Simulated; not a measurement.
## Molecular dynamics, with input and output: CH3OSSi (charge −1) (part 1 of 4)

- system: CH3OSSi, charge −1
- method: RKS PBE/def2-SVP

It belongs to a series of runs on one base structure; here: dynamics from the highest image of the converged band. Figures and captions count atoms from 1; the log counts them from 0 in places.

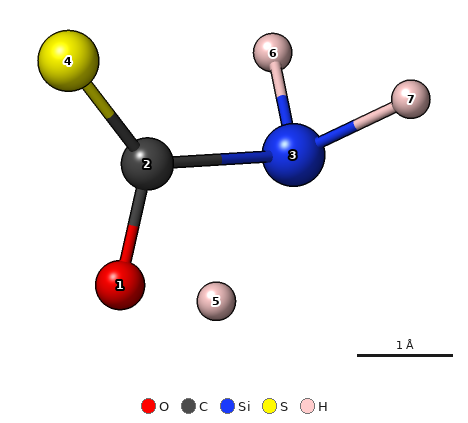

**Figure 1.** The input geometry (ball-and-stick view, seen at a tilt; atoms are numbered from 1 in the order of the input).

Input
```yaml
crystal:
  periodic: [false, false, false]
  atoms:
    - { symbol: O, position_ang: [-1.088758, 0.688473, -1.178826] }
    - { symbol: C, position_ang: [-0.460207, -0.381587, -0.750049] }
    - { symbol: Si, position_ang: [0.486621, 0.399849, 0.792807] }
    - { symbol: S, position_ang: [-0.564587, -1.901684, -1.457724] }
    - { symbol: H, position_ang: [-0.548531, 1.427964, -0.187406] }
    - { symbol: H, position_ang: [0.174414, -0.377205, 2.083815] }
    - { symbol: H, position_ang: [2.001048, 0.144188, 0.697382] }
total_charge: -1
basis:
  gaussian: { orbitals: def2-SVP }
hamiltonian:
  xc: pbe
md:
  timestep: 0.5
  n_steps: 200
  ensemble: nve
  temperature: 300.0
  initial_velocities: maxwell_boltzmann
  seed: 10896
```

Hardware: 1 thread of an Arm (aarch64) CPU, shared host.

Command:
```bash
dft run input.yaml --threads 1 --pin off --max-ram 2048MiB --backend cpu --events-out ev --progress --plain --runs-dir out
```

The program's output
```
Engine: dft, aarch64-unknown-linux-gnu
Functional definition: PBE
  parameter kappa = 0.804
  parameter beta = 0.06672455060314922
  exchange = pbe_x(kappa = kappa, mu = beta*pi^2/3)
  correlation = pbe_c(beta = beta)
876 factors; their error is unknown
mean field evaluation 1: about -21823.6474 eV, gradient 1.8e1 eV
mean field evaluation 2: about -21815.2545 eV, gradient 5.9e1 eV
mean field evaluation 4: about -21824.8114 eV, gradient 3.3e0 eV
mean field evaluation 8: about -21824.8586 eV, gradient 1.3e-1 eV
mean field evaluation 16: about -21824.7926 eV, gradient 6.6e-5 eV
mean field -21824.79258062 eV, -802.0463339621 hartree, gradient 6.6e-5 eV, S^2 0.000000; 0 other end points of the search recorded, 0 dependent functions left out
the calculation of the forces begins
reference -21824.79261074 eV, -802.0463350688 hartree; 24, 24 occupied and 55, 55 virtual orbitals, 876 factors
md step     0: t =     0.00 fs  T =   300.0 K  F+E_penalty+E_count = -21824.79258062 eV  E_kin = 0.193890 eV  conserved = -21824.59869062 eV  (26 SCF iters)
these checks for a lower state are left out or cut short: starts, cluster_reference, orbital_swaps, neighbouring_geometries, increment
876 factors; their error is unknown
mean field -21824.78999385 eV, -802.0462388998 hartree, gradient 1.2e-5 eV, S^2 0.000000; 0 other end points of the search recorded, 0 dependent functions left out
the calculation of the forces begins
reference -21824.79002386 eV, -802.0462400029 hartree; 24, 24 occupied and 55, 55 virtual orbitals, 876 factors
md step     1: t =     0.50 fs  T =   296.0 K  F+E_penalty+E_count = -21824.78999385 eV  E_kin = 0.191310 eV  conserved = -21824.59868425 eV  (33 SCF iters)
[... from here on the SCF iterations and repeated set-up lines of each step are left out, up to the last step ...]
md step     2: t =     1.00 fs  T =   284.4 K  F+E_penalty+E_count = -21824.78245245 eV  E_kin = 0.183819 eV  conserved = -21824.59863378 eV  (33 SCF iters)
md step     3: t =     1.50 fs  T =   266.5 K  F+E_penalty+E_count = -21824.77080869 eV  E_kin = 0.172268 eV  conserved = -21824.59854029 eV  (33 SCF iters)
md step     4: t =     2.00 fs  T =   244.7 K  F+E_penalty+E_count = -21824.75657128 eV  E_kin = 0.158155 eV  conserved = -21824.59841585 eV  (33 SCF iters)
md step     5: t =     2.50 fs  T =   221.9 K  F+E_penalty+E_count = -21824.74172127 eV  E_kin = 0.143441 eV  conserved = -21824.59828031 eV  (33 SCF iters)
md step     6: t =     3.00 fs  T =   201.5 K  F+E_penalty+E_count = -21824.72839756 eV  E_kin = 0.130239 eV  conserved = -21824.59815895 eV  (33 SCF iters)
md step     7: t =     3.50 fs  T =   186.3 K  F+E_penalty+E_count = -21824.71850563 eV  E_kin = 0.120430 eV  conserved = -21824.59807585 eV  (32 SCF iters)
md step     8: t =     4.00 fs  T =   178.4 K  F+E_penalty+E_count = -21824.71335274 eV  E_kin = 0.115307 eV  conserved = -21824.59804568 eV  (32 SCF iters)
md step     9: t =     4.50 fs  T =   178.5 K  F+E_penalty+E_count = -21824.71342368 eV  E_kin = 0.115354 eV  conserved = -21824.59806922 eV  (32 SCF iters)
md step    10: t =     5.00 fs  T =   186.0 K  F+E_penalty+E_count = -21824.71836743 eV  E_kin = 0.120234 eV  conserved = -21824.59813345 eV  (32 SCF iters)
md step    11: t =     5.50 fs  T =   199.6 K  F+E_penalty+E_count = -21824.72719306 eV  E_kin = 0.128977 eV  conserved = -21824.59821603 eV  (32 SCF iters)
md step    12: t =     6.00 fs  T =   217.1 K  F+E_penalty+E_count = -21824.73860342 eV  E_kin = 0.140309 eV  conserved = -21824.59829488 eV  (32 SCF iters)
md step    13: t =     6.50 fs  T =   236.7 K  F+E_penalty+E_count = -21824.75134728 eV  E_kin = 0.152995 eV  conserved = -21824.59835259 eV  (32 SCF iters)
md step    14: t =     7.00 fs  T =   257.0 K  F+E_penalty+E_count = -21824.76449438 eV  E_kin = 0.166114 eV  conserved = -21824.59838060 eV  (32 SCF iters)
md step    15: t =     7.50 fs  T =   277.3 K  F+E_penalty+E_count = -21824.77757093 eV  E_kin = 0.179189 eV  conserved = -21824.59838192 eV  (32 SCF iters)
md step    16: t =     8.00 fs  T =   297.3 K  F+E_penalty+E_count = -21824.79053510 eV  E_kin = 0.192166 eV  conserved = -21824.59836928 eV  (28 SCF iters)
md step    17: t =     8.50 fs  T =   317.6 K  F+E_penalty+E_count = -21824.80361092 eV  E_kin = 0.205249 eV  conserved = -21824.59836208 eV  (32 SCF iters)
md step    18: t =     9.00 fs  T =   338.3 K  F+E_penalty+E_count = -21824.81701122 eV  E_kin = 0.218625 eV  conserved = -21824.59838581 eV  (32 SCF iters)
md step    19: t =     9.50 fs  T =   359.1 K  F+E_penalty+E_count = -21824.83057878 eV  E_kin = 0.232110 eV  conserved = -21824.59846844 eV  (32 SCF iters)
md step    20: t =    10.00 fs  T =   378.7 K  F+E_penalty+E_count = -21824.84340387 eV  E_kin = 0.244771 eV  conserved = -21824.59863303 eV  (31 SCF iters)
md step    21: t =    10.50 fs  T =   394.0 K  F+E_penalty+E_count = -21824.85353983 eV  E_kin = 0.254660 eV  conserved = -21824.59887988 eV  (30 SCF iters)
md step    22: t =    11.00 fs  T =   400.6 K  F+E_penalty+E_count = -21824.85807745 eV  E_kin = 0.258919 eV  conserved = -21824.59915860 eV  (30 SCF iters)
md step    23: t =    11.50 fs  T =   394.0 K  F+E_penalty+E_count = -21824.85397750 eV  E_kin = 0.254636 eV  conserved = -21824.59934113 eV  (30 SCF iters)
md step    24: t =    12.00 fs  T =   372.5 K  F+E_penalty+E_count = -21824.83997689 eV  E_kin = 0.240734 eV  conserved = -21824.59924292 eV  (30 SCF iters)
md step    25: t =    12.50 fs  T =   341.0 K  F+E_penalty+E_count = -21824.81913971 eV  E_kin = 0.220393 eV  conserved = -21824.59874665 eV  (30 SCF iters)
md step    26: t =    13.00 fs  T =   312.8 K  F+E_penalty+E_count = -21824.80017746 eV  E_kin = 0.202175 eV  conserved = -21824.59800197 eV  (30 SCF iters)
md step    27: t =    13.50 fs  T =   305.4 K  F+E_penalty+E_count = -21824.79484451 eV  E_kin = 0.197373 eV  conserved = -21824.59747127 eV  (30 SCF iters)
md step    28: t =    14.00 fs  T =   330.4 K  F+E_penalty+E_count = -21824.81111122 eV  E_kin = 0.213511 eV  conserved = -21824.59760009 eV  (30 SCF iters)
md step    29: t =    14.50 fs  T =   384.5 K  F+E_penalty+E_count = -21824.84689490 eV  E_kin = 0.248526 eV  conserved = -21824.59836896 eV  (30 SCF iters)
md step    30: t =    15.00 fs  T =   450.5 K  F+E_penalty+E_count = -21824.89043719 eV  E_kin = 0.291142 eV  conserved = -21824.59929560 eV  (30 SCF iters)
md step    31: t =    15.50 fs  T =   506.5 K  F+E_penalty+E_count = -21824.92726464 eV  E_kin = 0.327375 eV  conserved = -21824.59988937 eV  (30 SCF iters)
md step    32: t =    16.00 fs  T =   537.7 K  F+E_penalty+E_count = -21824.94750663 eV  E_kin = 0.347517 eV  conserved = -21824.59998935 eV  (30 SCF iters)
md step    33: t =    16.50 fs  T =   539.9 K  F+E_penalty+E_count = -21824.94866628 eV  E_kin = 0.348947 eV  conserved = -21824.59971908 eV  (30 SCF iters)
md step    34: t =    17.00 fs  T =   518.1 K  F+E_penalty+E_count = -21824.93413048 eV  E_kin = 0.334847 eV  conserved = -21824.59928319 eV  (30 SCF iters)
md step    35: t =    17.50 fs  T =   481.8 K  F+E_penalty+E_count = -21824.91021283 eV  E_kin = 0.311378 eV  conserved = -21824.59883459 eV  (28 SCF iters)
md step    36: t =    18.00 fs  T =   441.5 K  F+E_penalty+E_count = -21824.88376208 eV  E_kin = 0.285313 eV  conserved = -21824.59844935 eV  (30 SCF iters)
md step    37: t =    18.50 fs  T =   406.5 K  F+E_penalty+E_count = -21824.86085772 eV  E_kin = 0.262706 eV  conserved = -21824.59815123 eV  (30 SCF iters)
md step    38: t =    19.00 fs  T =   384.3 K  F+E_penalty+E_count = -21824.84629582 eV  E_kin = 0.248350 eV  conserved = -21824.59794607 eV  (30 SCF iters)
md step    39: t =    19.50 fs  T =   379.9 K  F+E_penalty+E_count = -21824.84339905 eV  E_kin = 0.245555 eV  conserved = -21824.59784424 eV  (30 SCF iters)
md step    40: t =    20.00 fs  T =   396.0 K  F+E_penalty+E_count = -21824.85381617 eV  E_kin = 0.255949 eV  conserved = -21824.59786684 eV  (30 SCF iters)
md step    41: t =    20.50 fs  T =   431.9 K  F+E_penalty+E_count = -21824.87717691 eV  E_kin = 0.279129 eV  conserved = -21824.59804792 eV  (30 SCF iters)
md step    42: t =    21.00 fs  T =   483.1 K  F+E_penalty+E_count = -21824.91062720 eV  E_kin = 0.312211 eV  conserved = -21824.59841656 eV  (30 SCF iters)
md step    43: t =    21.50 fs  T =   540.8 K  F+E_penalty+E_count = -21824.94850132 eV  E_kin = 0.349536 eV  conserved = -21824.59896494 eV  (30 SCF iters)
md step    44: t =    22.00 fs  T =   592.6 K  F+E_penalty+E_count = -21824.98262501 eV  E_kin = 0.383027 eV  conserved = -21824.59959830 eV  (30 SCF iters)
md step    45: t =    22.50 fs  T =   624.9 K  F+E_penalty+E_count = -21825.00396590 eV  E_kin = 0.403875 eV  conserved = -21824.60009136 eV  (30 SCF iters)
md step    46: t =    23.00 fs  T =   628.3 K  F+E_penalty+E_count = -21825.00616611 eV  E_kin = 0.406046 eV  conserved = -21824.60011996 eV  (30 SCF iters)
md step    47: t =    23.50 fs  T =   604.6 K  F+E_penalty+E_count = -21824.99024886 eV  E_kin = 0.390780 eV  conserved = -21824.59946850 eV  (30 SCF iters)
md step    48: t =    24.00 fs  T =   570.8 K  F+E_penalty+E_count = -21824.96728114 eV  E_kin = 0.368913 eV  conserved = -21824.59836843 eV  (30 SCF iters)
md step    49: t =    24.50 fs  T =   552.1 K  F+E_penalty+E_count = -21824.95435925 eV  E_kin = 0.356800 eV  conserved = -21824.59755876 eV  (30 SCF iters)
md step    50: t =    25.00 fs  T =   566.2 K  F+E_penalty+E_count = -21824.96365081 eV  E_kin = 0.365954 eV  conserved = -21824.59769725 eV  (30 SCF iters)
md step    51: t =    25.50 fs  T =   610.2 K  F+E_penalty+E_count = -21824.99301546 eV  E_kin = 0.394355 eV  conserved = -21824.59866049 eV  (30 SCF iters)
md step    52: t =    26.00 fs  T =   662.3 K  F+E_penalty+E_count = -21825.02772904 eV  E_kin = 0.428035 eV  conserved = -21824.59969374 eV  (30 SCF iters)
md step    53: t =    26.50 fs  T =   698.0 K  F+E_penalty+E_count = -21825.05129092 eV  E_kin = 0.451103 eV  conserved = -21824.60018781 eV  (30 SCF iters)
md step    54: t =    27.00 fs  T =   703.4 K  F+E_penalty+E_count = -21825.05468432 eV  E_kin = 0.454619 eV  conserved = -21824.60006528 eV  (29 SCF iters)
md step    55: t =    27.50 fs  T =   678.7 K  F+E_penalty+E_count = -21825.03820440 eV  E_kin = 0.438625 eV  conserved = -21824.59957971 eV  (30 SCF iters)
md step    56: t =    28.00 fs  T =   633.0 K  F+E_penalty+E_count = -21825.00813869 eV  E_kin = 0.409132 eV  conserved = -21824.59900659 eV  (30 SCF iters)
md step    57: t =    28.50 fs  T =   579.0 K  F+E_penalty+E_count = -21824.97268689 eV  E_kin = 0.374178 eV  conserved = -21824.59850852 eV  (30 SCF iters)
md step    58: t =    29.00 fs  T =   527.9 K  F+E_penalty+E_count = -21824.93932854 eV  E_kin = 0.341186 eV  conserved = -21824.59814274 eV  (30 SCF iters)
md step    59: t =    29.50 fs  T =   488.7 K  F+E_penalty+E_count = -21824.91374086 eV  E_kin = 0.315831 eV  conserved = -21824.59791017 eV  (30 SCF iters)
md step    60: t =    30.00 fs  T =   467.0 K  F+E_penalty+E_count = -21824.89962116 eV  E_kin = 0.301826 eV  conserved = -21824.59779555 eV  (30 SCF iters)
md step    61: t =    30.50 fs  T =   465.8 K  F+E_penalty+E_count = -21824.89882502 eV  E_kin = 0.301037 eV  conserved = -21824.59778758 eV  (30 SCF iters)
md step    62: t =    31.00 fs  T =   485.2 K  F+E_penalty+E_count = -21824.91148796 eV  E_kin = 0.313599 eV  conserved = -21824.59788899 eV  (30 SCF iters)
md step    63: t =    31.50 fs  T =   522.8 K  F+E_penalty+E_count = -21824.93598680 eV  E_kin = 0.337871 eV  conserved = -21824.59811537 eV  (30 SCF iters)
md step    64: t =    32.00 fs  T =   572.9 K  F+E_penalty+E_count = -21824.96874383 eV  E_kin = 0.370257 eV  conserved = -21824.59848702 eV  (30 SCF iters)
md step    65: t =    32.50 fs  T =   626.7 K  F+E_penalty+E_count = -21825.00401526 eV  E_kin = 0.405010 eV  conserved = -21824.59900547 eV  (30 SCF iters)
md step    66: t =    33.00 fs  T =   672.2 K  F+E_penalty+E_count = -21825.03403255 eV  E_kin = 0.434424 eV  conserved = -21824.59960869 eV  (31 SCF iters)
md step    67: t =    33.50 fs  T =   696.3 K  F+E_penalty+E_count = -21825.05015086 eV  E_kin = 0.450034 eV  conserved = -21824.60011722 eV  (31 SCF iters)
md step    68: t =    34.00 fs  T =   689.3 K  F+E_penalty+E_count = -21825.04571441 eV  E_kin = 0.445484 eV  conserved = -21824.60023004 eV  (30 SCF iters)
md step    69: t =    34.50 fs  T =   651.1 K  F+E_penalty+E_count = -21825.02047436 eV  E_kin = 0.420792 eV  conserved = -21824.59968247 eV  (30 SCF iters)
md step    70: t =    35.00 fs  T =   596.4 K  F+E_penalty+E_count = -21824.98401775 eV  E_kin = 0.385427 eV  conserved = -21824.59859039 eV  (31 SCF iters)
md step    71: t =    35.50 fs  T =   550.5 K  F+E_penalty+E_count = -21824.95340536 eV  E_kin = 0.355773 eV  conserved = -21824.59763197 eV  (30 SCF iters)
md step    72: t =    36.00 fs  T =   534.5 K  F+E_penalty+E_count = -21824.94304114 eV  E_kin = 0.345468 eV  conserved = -21824.59757325 eV  (31 SCF iters)
md step    73: t =    36.50 fs  T =   549.9 K  F+E_penalty+E_count = -21824.95384472 eV  E_kin = 0.355395 eV  conserved = -21824.59844933 eV  (30 SCF iters)
md step    74: t =    37.00 fs  T =   577.6 K  F+E_penalty+E_count = -21824.97280785 eV  E_kin = 0.373292 eV  conserved = -21824.59951561 eV  (28 SCF iters)
md step    75: t =    37.50 fs  T =   593.4 K  F+E_penalty+E_count = -21824.98355863 eV  E_kin = 0.383511 eV  conserved = -21824.60004766 eV  (30 SCF iters)
md step    76: t =    38.00 fs  T =   583.6 K  F+E_penalty+E_count = -21824.97709225 eV  E_kin = 0.377198 eV  conserved = -21824.59989377 eV  (31 SCF iters)
md step    77: t =    38.50 fs  T =   549.7 K  F+E_penalty+E_count = -21824.95462524 eV  E_kin = 0.355298 eV  conserved = -21824.59932732 eV  (31 SCF iters)
md step    78: t =    39.00 fs  T =   503.4 K  F+E_penalty+E_count = -21824.92401357 eV  E_kin = 0.325330 eV  conserved = -21824.59868344 eV  (31 SCF iters)
md step    79: t =    39.50 fs  T =   459.0 K  F+E_penalty+E_count = -21824.89480499 eV  E_kin = 0.296636 eV  conserved = -21824.59816910 eV  (31 SCF iters)
md step    80: t =    40.00 fs  T =   428.7 K  F+E_penalty+E_count = -21824.87491590 eV  E_kin = 0.277058 eV  conserved = -21824.59785798 eV  (30 SCF iters)
md step    81: t =    40.50 fs  T =   420.1 K  F+E_penalty+E_count = -21824.86926087 eV  E_kin = 0.271510 eV  conserved = -21824.59775126 eV  (30 SCF iters)
md step    82: t =    41.00 fs  T =   435.9 K  F+E_penalty+E_count = -21824.87954237 eV  E_kin = 0.281708 eV  conserved = -21824.59783446 eV  (30 SCF iters)
md step    83: t =    41.50 fs  T =   473.9 K  F+E_penalty+E_count = -21824.90438535 eV  E_kin = 0.306279 eV  conserved = -21824.59810634 eV  (31 SCF iters)
md step    84: t =    42.00 fs  T =   527.3 K  F+E_penalty+E_count = -21824.93937653 eV  E_kin = 0.340798 eV  conserved = -21824.59857806 eV  (31 SCF iters)
md step    85: t =    42.50 fs  T =   584.5 K  F+E_penalty+E_count = -21824.97701936 eV  E_kin = 0.377778 eV  conserved = -21824.59924157 eV  (31 SCF iters)
md step    86: t =    43.00 fs  T =   629.9 K  F+E_penalty+E_count = -21825.00711305 eV  E_kin = 0.407112 eV  conserved = -21824.60000076 eV  (31 SCF iters)
md step    87: t =    43.50 fs  T =   646.7 K  F+E_penalty+E_count = -21825.01857026 eV  E_kin = 0.417983 eV  conserved = -21824.60058725 eV  (30 SCF iters)
md step    88: t =    44.00 fs  T =   623.8 K  F+E_penalty+E_count = -21825.00373854 eV  E_kin = 0.403169 eV  conserved = -21824.60056969 eV  (30 SCF iters)
md step    89: t =    44.50 fs  T =   564.9 K  F+E_penalty+E_count = -21824.96473261 eV  E_kin = 0.365106 eV  conserved = -21824.59962674 eV  (30 SCF iters)
md step    90: t =    45.00 fs  T =   494.1 K  F+E_penalty+E_count = -21824.91742681 eV  E_kin = 0.319356 eV  conserved = -21824.59807074 eV  (30 SCF iters)
md step    91: t =    45.50 fs  T =   447.0 K  F+E_penalty+E_count = -21824.88589846 eV  E_kin = 0.288915 eV  conserved = -21824.59698355 eV  (30 SCF iters)
md step    92: t =    46.00 fs  T =   447.4 K  F+E_penalty+E_count = -21824.88643884 eV  E_kin = 0.289148 eV  conserved = -21824.59729038 eV  (30 SCF iters)
md step    93: t =    46.50 fs  T =   488.6 K  F+E_penalty+E_count = -21824.91448986 eV  E_kin = 0.315806 eV  conserved = -21824.59868345 eV  (28 SCF iters)
md step    94: t =    47.00 fs  T =   539.9 K  F+E_penalty+E_count = -21824.94895210 eV  E_kin = 0.348949 eV  conserved = -21824.60000359 eV  (30 SCF iters)
md step    95: t =    47.50 fs  T =   569.9 K  F+E_penalty+E_count = -21824.96879360 eV  E_kin = 0.368317 eV  conserved = -21824.60047678 eV  (30 SCF iters)
md step    96: t =    48.00 fs  T =   564.5 K  F+E_penalty+E_count = -21824.96499841 eV  E_kin = 0.364855 eV  conserved = -21824.60014293 eV  (30 SCF iters)
md step    97: t =    48.50 fs  T =   528.4 K  F+E_penalty+E_count = -21824.94095743 eV  E_kin = 0.341528 eV  conserved = -21824.59942909 eV  (30 SCF iters)
md step    98: t =    49.00 fs  T =   476.4 K  F+E_penalty+E_count = -21824.90657745 eV  E_kin = 0.307869 eV  conserved = -21824.59870816 eV  (30 SCF iters)
md step    99: t =    49.50 fs  T =   424.6 K  F+E_penalty+E_count = -21824.87257289 eV  E_kin = 0.274405 eV  conserved = -21824.59816798 eV  (30 SCF iters)
md step   100: t =    50.00 fs  T =   386.0 K  F+E_penalty+E_count = -21824.84730050 eV  E_kin = 0.249443 eV  conserved = -21824.59785755 eV  (30 SCF iters)
md step   101: t =    50.50 fs  T =   368.1 K  F+E_penalty+E_count = -21824.83570163 eV  E_kin = 0.237934 eV  conserved = -21824.59776810 eV  (30 SCF iters)
md step   102: t =    51.00 fs  T =   373.5 K  F+E_penalty+E_count = -21824.83925528 eV  E_kin = 0.241373 eV  conserved = -21824.59788221 eV  (30 SCF iters)
md step   103: t =    51.50 fs  T =   399.2 K  F+E_penalty+E_count = -21824.85617628 eV  E_kin = 0.257983 eV  conserved = -21824.59819344 eV  (30 SCF iters)
md step   104: t =    52.00 fs  T =   437.6 K  F+E_penalty+E_count = -21824.88154703 eV  E_kin = 0.282846 eV  conserved = -21824.59870128 eV  (30 SCF iters)
md step   105: t =    52.50 fs  T =   476.7 K  F+E_penalty+E_count = -21824.90748013 eV  E_kin = 0.308105 eV  conserved = -21824.59937491 eV  (30 SCF iters)
md step   106: t =    53.00 fs  T =   500.9 K  F+E_penalty+E_count = -21824.92384654 eV  E_kin = 0.323756 eV  conserved = -21824.60009055 eV  (30 SCF iters)
md step   107: t =    53.50 fs  T =   495.0 K  F+E_penalty+E_count = -21824.92049212 eV  E_kin = 0.319930 eV  conserved = -21824.60056204 eV  (30 SCF iters)
md step   108: t =    54.00 fs  T =   450.9 K  F+E_penalty+E_count = -21824.89178863 eV  E_kin = 0.291417 eV  conserved = -21824.60037197 eV  (30 SCF iters)
```

Timing: the PBE/def2-SVP dynamics run behind this (7 atoms in its input) needed 5.8 min (wall time) on one thread (processor not recorded). The program was a development build.
